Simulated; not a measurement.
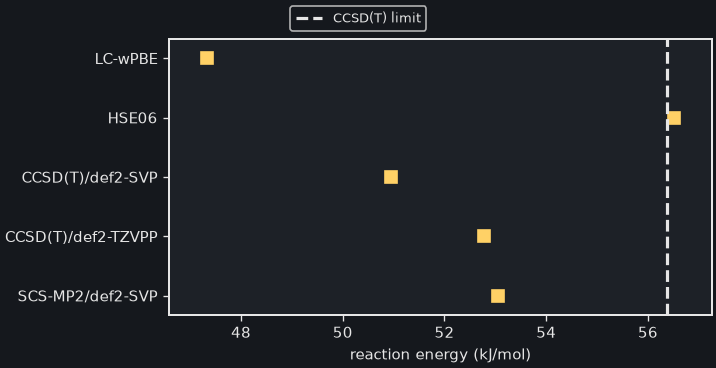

Electronic reaction energy of LiI ([Li][I]) + HF (F) → LiF ([Li][F]) + HI (I) (SMILES in brackets) at several levels (functionals in def2-TZVPP unless a basis is named), isolated molecules at PBE0-D4 triple-zeta geometries, minima by their frequencies, no zero-point or thermal terms. The line is frozen-core CCSD(T) at the basis limit (MP2 extrapolated from triple and quadruple zeta, plus CCSD(T) less MP2 in a smaller set). The distance of CCSD(T)/def2-SVP, CCSD(T)/def2-TZVPP and SCS-MP2/def2-SVP to the limit includes basis error. Core potentials past Kr.

What range do the values span, the line included?

Answer. From 47.3 kJ/mol (LC-wPBE) to 56.5 kJ/mol (HSE06).

Which level comes closest to the line (CCSD(T) limit), and which misses most?

Answer. Closest HSE06 (56.5 kJ/mol), against 56.4 kJ/mol; farthest LC-wPBE (47.3 kJ/mol).

Caveats: outer-core shells are correlated without core-valence functions, which makes the correlated values less sure; spin-orbit coupling is left out, and with I it can shift these values.
